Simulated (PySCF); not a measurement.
NMR shielding calculation of C₇H₁₃F₃

- system: C₇H₁₃F₃
- method: GIAO LC-wPBE/pcSseg-1 NMR shielding, non-relativistic, IEF-PCM cyclohexane (PySCF 2.14.0)

The geometry comes from this level: GFN2-xTB. Figures and captions count atoms from 1; the log counts them from 0 in places.

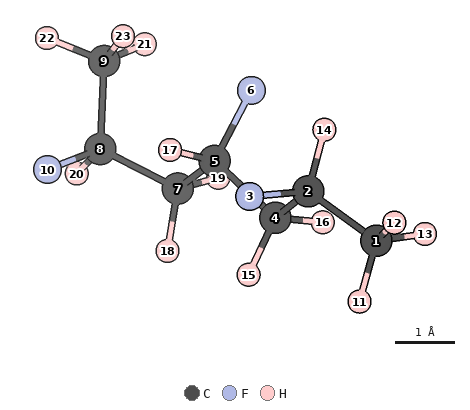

**Figure 1.** The structure (ball-and-stick view, seen at a tilt; atoms are numbered from 1 in the order of the input).

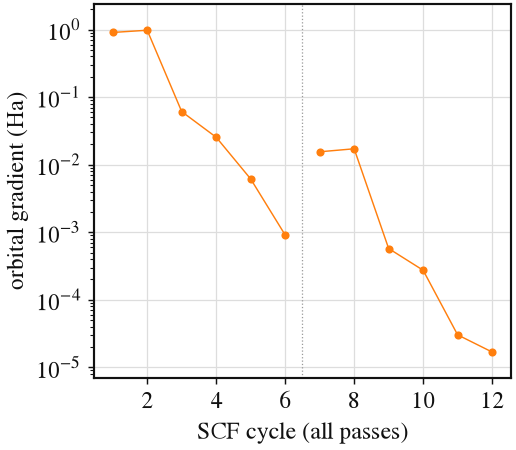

**Figure 2.** Convergence of the self-consistent field: orbital gradient against the SCF cycle. The dotted line marks the change from a coarse to the final integration grid. The first 6 cycles use a coarse grid, the final grid takes over at cycle 7, and the field converges after 12 cycles in all.

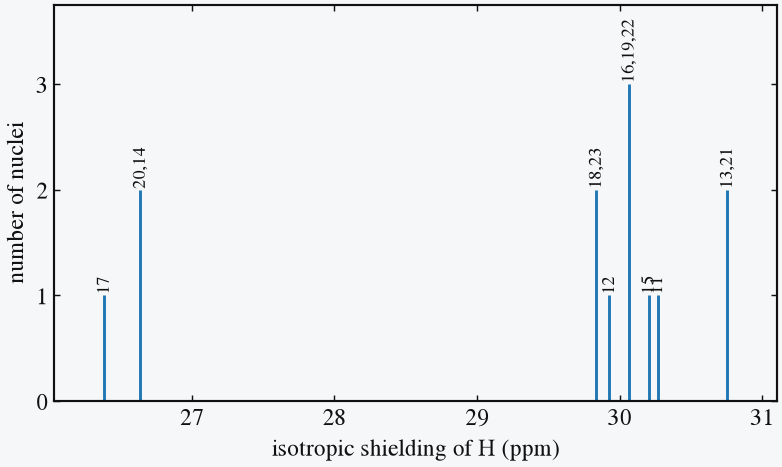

**Figure 3.** Isotropic shieldings of the hydrogen nuclei in this fixed geometry, labelled by atom number; shielding grows to the right, so chemical shift grows to the left. The least shielded is H17 (26.4 ppm), the most shielded H21 (30.8 ppm).

These pictures come from the run below.

The input:
```
{"job": {"xc": "LC-wPBE", "basis": "pcSseg-1", "solvent": "cyclohexane", "grid": 3, "kind": "nmr", "pop": false}, "charge": 0, "multiplicity": 1}
C     -3.690133     0.110815    -0.027306
C     -2.289204    -0.226564     0.456097
F     -2.144471     0.243496     1.752064
C     -1.198411     0.408394    -0.405542
C      0.190554    -0.096249    -0.017500
F      0.227425    -1.461163    -0.265621
C      1.302217     0.582595    -0.816806
C      2.684459     0.465295    -0.169712
C      3.151739    -0.959302     0.074215
F      2.651245     1.141366     1.040504
H     -3.818324     1.189385    -0.079578
H     -4.424455    -0.292987     0.664917
H     -3.857050    -0.318920    -1.010351
H     -2.146882    -1.312717     0.517487
H     -1.234532     1.490341    -0.275518
H     -1.387520     0.166143    -1.452181
H      0.352281     0.024596     1.060291
H      1.061976     1.642649    -0.910297
H      1.340709     0.143619    -1.814526
H      3.416647     1.008452    -0.783620
H      3.194171    -1.496744    -0.868261
H      4.141211    -0.948681     0.524639
H      2.471595    -1.476833     0.744250
```

The first line tells a small driver script what to run in PySCF; the rest is the geometry in Å.

Launched with:
```bash
OMP_NUM_THREADS=1 python <driver script> task.json out
```

Log:
```
coarse grid: 18920 points
cycle   1  E = -573.4838703482  dE =  1.487e+00  |g| = 9.065e-01  |ddm| = 3.917e+00
cycle   2  E = -573.5022525807  dE = -1.838e-02  |g| = 9.781e-01  |ddm| = 1.002e+00
cycle   3  E = -573.6336766497  dE = -1.314e-01  |g| = 6.114e-02  |ddm| = 5.125e-01
cycle   4  E = -573.6344821810  dE = -8.055e-04  |g| = 2.549e-02  |ddm| = 6.158e-02
cycle   5  E = -573.6346351086  dE = -1.529e-04  |g| = 6.152e-03  |ddm| = 2.945e-02
cycle   6  E = -573.6346441133  dE = -9.005e-06  |g| = 9.117e-04  |ddm| = 6.389e-03
final grid: 269120 points
cycle   7  E = -573.7424161046  dE = -1.042e-04  |g| = 1.553e-02  |ddm| = 3.718e-02
cycle   8  E = -573.7424129259  dE =  3.179e-06  |g| = 1.721e-02  |ddm| = 1.818e-02
cycle   9  E = -573.7424520967  dE = -3.917e-05  |g| = 5.749e-04  |ddm| = 7.886e-03
cycle  10  E = -573.7424522246  dE = -1.279e-07  |g| = 2.740e-04  |ddm| = 8.508e-04
cycle  11  E = -573.7424522432  dE = -1.865e-08  |g| = 3.032e-05  |ddm| = 3.009e-04
cycle  12  E = -573.7424522435  dE = -3.258e-10  |g| = 1.688e-05  |ddm| = 7.067e-05
converged SCF energy = -573.7424522435

GIAO shielding tensors (ppm)
atom      isotropic    diamagn.    paramagn.     s11        s22        s33       span
  0 C      167.318     245.792     -78.474    148.222    163.127    190.606     42.384
  1 C      102.114     241.929    -139.815     63.068     83.611    159.664     96.596
  2 F      398.095     477.392     -79.297    383.822    399.293    411.169     27.348
  3 C      143.189     252.556    -109.367    126.971    137.113    165.484     38.513
  4 C      103.103     247.863    -144.760     63.489     84.696    161.123     97.634
  5 F      396.154     478.623     -82.469    383.321    395.701    409.440     26.119
  6 C      146.162     250.502    -104.341    135.619    142.742    160.123     24.505
  7 C      100.319     240.542    -140.222     63.650     81.388    155.920     92.270
  8 C      169.042     248.192     -79.150    153.567    167.695    185.864     32.296
  9 F      396.243     478.256     -82.012    352.720    403.491    432.519     79.799
 10 H       30.265      28.186       2.080     26.367     29.008     35.421      9.054
 11 H       29.928      26.192       3.736     25.617     27.320     36.848     11.232
 12 H       30.748      27.889       2.860     26.300     28.776     37.169     10.869
 13 H       26.646      31.342      -4.696     24.037     27.202     28.699      4.661
 14 H       30.205      33.844      -3.639     25.626     31.074     33.916      8.290
 15 H       30.053      34.252      -4.199     25.152     31.720     33.288      8.136
 16 H       26.386      34.069      -7.682     22.625     27.429     29.105      6.481
 17 H       29.833      32.677      -2.844     24.427     30.548     34.524     10.097
 18 H       30.058      32.869      -2.811     26.519     29.492     34.164      7.646
 19 H       26.632      28.587      -1.955     24.178     25.166     30.552      6.374
 20 H       30.761      29.350       1.411     26.298     29.048     36.937     10.639
 21 H       30.083      26.609       3.475     25.828     27.256     37.167     11.339
 22 H       29.839      31.377      -1.538     25.111     30.946     33.460      8.349
```

Summary:

| quantity | value |
| --- | --- |
| outcome | converged |
| total energy | −573.742452 hartree |
| HOMO | −11.37 eV |
| LUMO | 3.75 eV |
| dipole moment | 3.38 D |
| isotropic shielding, C | 100.3 to 169.0 ppm |
| isotropic shielding, F | 396.2 to 398.1 ppm |
| isotropic shielding, H | 26.4 to 30.8 ppm |
| hardware | 1 CPU thread, shared host |
| wall time | 75 s |
| peak memory | 1.4 GiB |

Hardware used: one thread of Arm Neoverse V2. The machine was shared with other jobs.
